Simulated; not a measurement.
# Structure: 1T-CaBr₂ bilayer

1T-CaBr₂ bilayer; a = 4.212 Å in the plane. The picture shows the structure after relaxing cell and atoms with PBE with D3(BJ) dispersion.

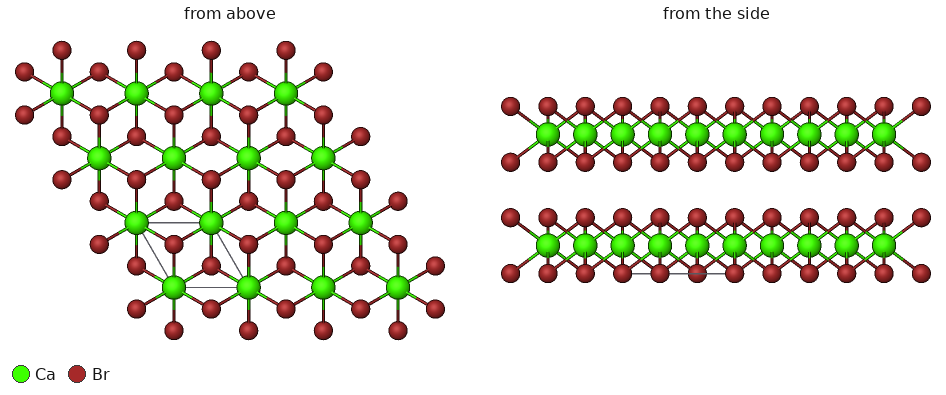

Two layers lie on one another. The gap between them, from the highest nuclei of one to the lowest of the next, measures 3.12 Å, and no bonds cross it. The closest atoms on its two sides are 3.96 Å apart. Each Ca has six Br neighbours, 2.90 Å away, at the corners of an octahedron. Seen from above, the upper and lower neighbours of Ca show at different places, turned by about 60°, which tells the octahedron from a prism.

Run time: 2.6 min on 4 threads of Intel Xeon at 2.50GHz (Skylake/Cascade Lake), shared host (cell relaxation, PBE-D3(BJ), CaBr2, 6 atoms, k-mesh 12×12×1, cutoff 420 eV).
